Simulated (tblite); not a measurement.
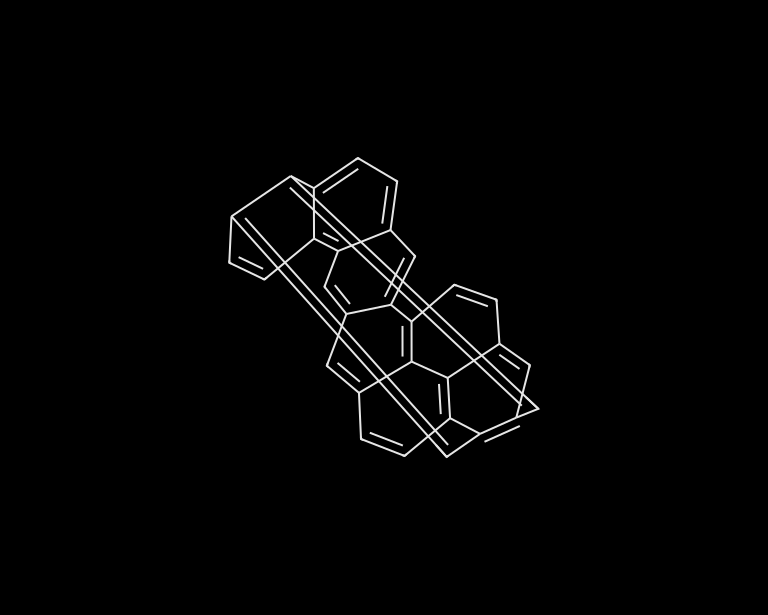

Figure made from data computed with tblite.

Skeletal drawing of a molecule.

> Give its SMILES.

c1cc2c3cc4cc5ccc6c7cc1c1cc7cc7ccc(c4cc3ccc12)c5c76

> What is the molecular formula?

C30H14.

> An optimisation with GFN2-xTB gave a structure of which point group?

C2.

Run time: the GFN2-xTB harmonic vibrations run behind this (44 atoms in its input) needed 6.7 s on 2 threads of Arm Neoverse V2, with a peak memory of 0.16 GiB. The host was shared, so the time is rough.
